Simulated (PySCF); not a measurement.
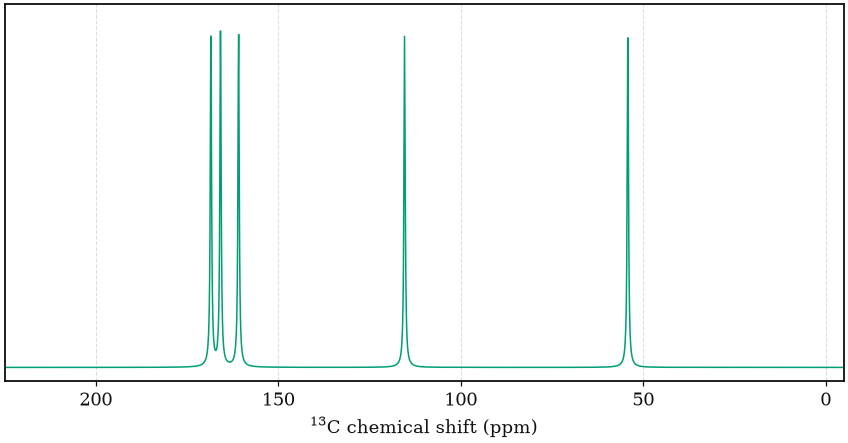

GIAO shifts, PBE0/pcSseg-1 with PySCF, at a GFN2-xTB geometry (no frequency check), against TMS for ¹³C computed at the same level. Gas phase, fully decoupled, line heights follow the number of nuclei, widths are arbitrary (no quadrupolar broadening); values of one conformer, averaged over methyl-type rotors and exact or near symmetry; other conformers aren't averaged in.

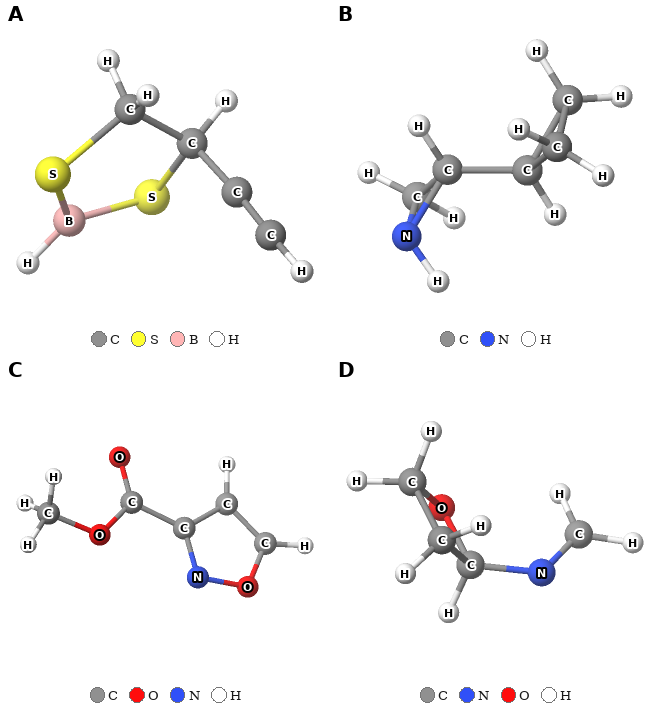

Which molecule was computed? Choose among the lettered structures.

Answer. Structure C, C₅H₅NO₃, SMILES COC(=O)c1ccon1. Its ¹³C signals: 168.5 (1 C), 165.8 (1 C), 160.9 (1 C), 115.4 (1 C), 54.2 (1 C) ppm.

Known limits of this run: the tight-binding geometry is rougher than a DFT one and adds to the error.

Run times: 4 timed runs behind this (PBE0/pcSseg-1 NMR shielding; inputs of 12 to 15 atoms) needed 19 to 42 s of wall time each, on one thread of Arm Neoverse N1. The hosts were shared, so the times are rough.
